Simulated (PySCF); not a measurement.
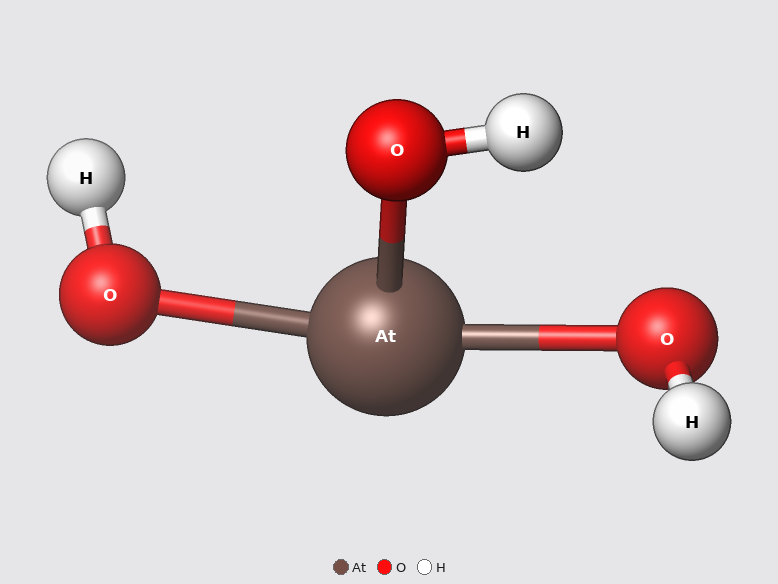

The picture shows a molecular structure as a ball-and-stick model.

The geometry was computed by an optimisation with PBE0/def2-SVP with core potentials.

> What is the molecular formula?

AtH₃O₃, 7 atoms: 1 astatine, 3 hydrogen and 3 oxygen.

> How many sets of symmetry-equivalent atoms are there?

7: 1 At, 1 O, 1 O, 1 O, 1 H, 1 H, 1 H.

More results for the same structure follow; atom numbers are the same in all pictures, views and colours differ.

## Shape

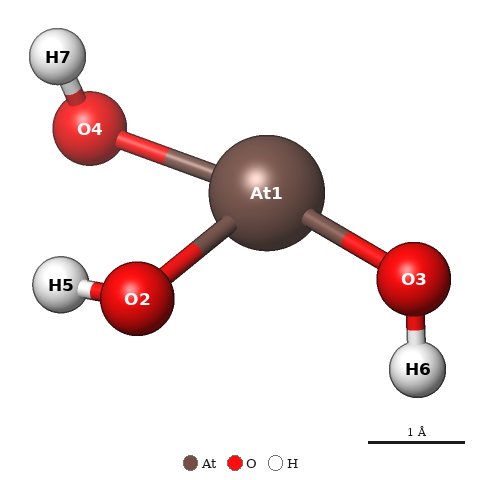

Numbered structure.

Give these bond angles: O2–At1–O3, O2–At1–O4, O3–At1–O4, At1–O2–H5, At1–O3–H6, At1–O4–H7.

```tsv
angle	degrees
O2–At1–O3	86.6
O2–At1–O4	81.1
O3–At1–O4	167.7
At1–O2–H5	98.5
At1–O3–H6	109.2
At1–O4–H7	108.7
```

## Charges

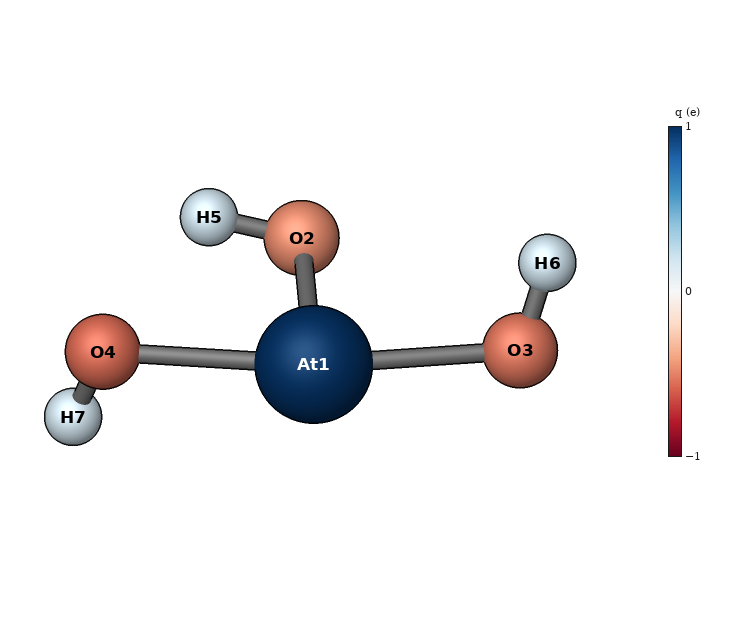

Atoms are coloured by their Mulliken charges. Properties computed with RKS-based PBE0, At def2-SVP with ECP60, O def2-SVP, H def2-SVP; scalar-relativistic core potentials; density fitting (PySCF 2.14.0).

Give the Mulliken charges atom by atom.

```json
{"atom": "At1", "value (e)": "0.99"}
{"atom": "O2", "value (e)": "−0.46"}
{"atom": "O3", "value (e)": "−0.53"}
{"atom": "O4", "value (e)": "−0.56"}
{"atom": "H5", "value (e)": "0.19"}
{"atom": "H6", "value (e)": "0.19"}
{"atom": "H7", "value (e)": "0.18"}
```

## Electronic properties

Level of theory: RKS-based PBE0, At def2-SVP with ECP60, O def2-SVP, H def2-SVP; scalar-relativistic core potentials; density fitting (PySCF 2.14.0).

> Give the ideal-gas entropy at 298 K (rigid rotor, harmonic) at this level.

341.3 J/(mol K).

> Give the dipole moment at this level.

1.78 D.

> Estimate the LUMO energy (Kohn–Sham orbital).

−2.62 eV.

> Estimate the mean static polarisability.

46.5 bohr³.

## Vibrations

Harmonic vibrations computed with RKS-based PBE0, At def2-SVP with ECP60, O def2-SVP, H def2-SVP; scalar-relativistic core potentials; density fitting (PySCF 2.14.0) at a stationary point of the same level.

> How many vibrational modes are there, and where do they lie?

15 modes: 139, 166, 194, 314, 352, 502, 512, 546, 562, 868, 917, 1107, 3732, 3846, 3849 cm⁻¹.

Mulliken values depend strongly on the basis set and can even reverse the polarity of a bond.

Run time: the PySCF run behind this (7 atoms in its input) needed 80 s (wall time) on 4 threads (processor not recorded).
